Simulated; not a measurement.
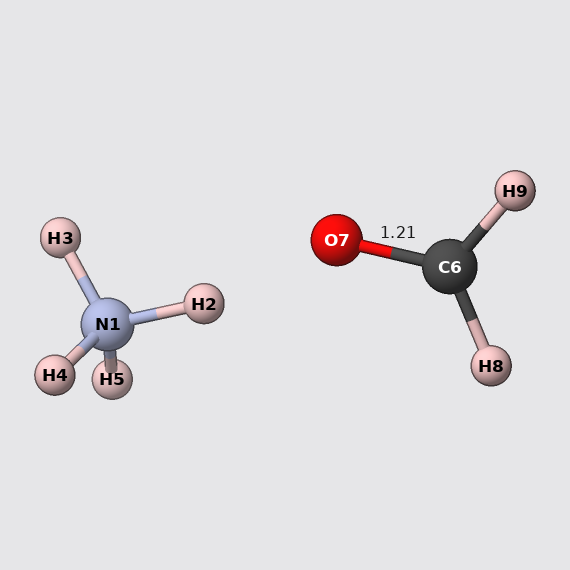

The numbers beside the sticks are distances in Å. Sticks don't show bond order. Charge +1, singlet. Computed geometry: PBE0-D4/def2-TZVP optimisation.

> Assign a bond order to each marked bond.

C6–O7 double. This is one Lewis structure.

> Write the SMILES.

C=O.[NH4+]

Timing: the PBE0-D4/def2-TZVP relaxation behind this (9 atoms in its input) needed 14 s on 2 threads (processor not recorded). The program was a development build.
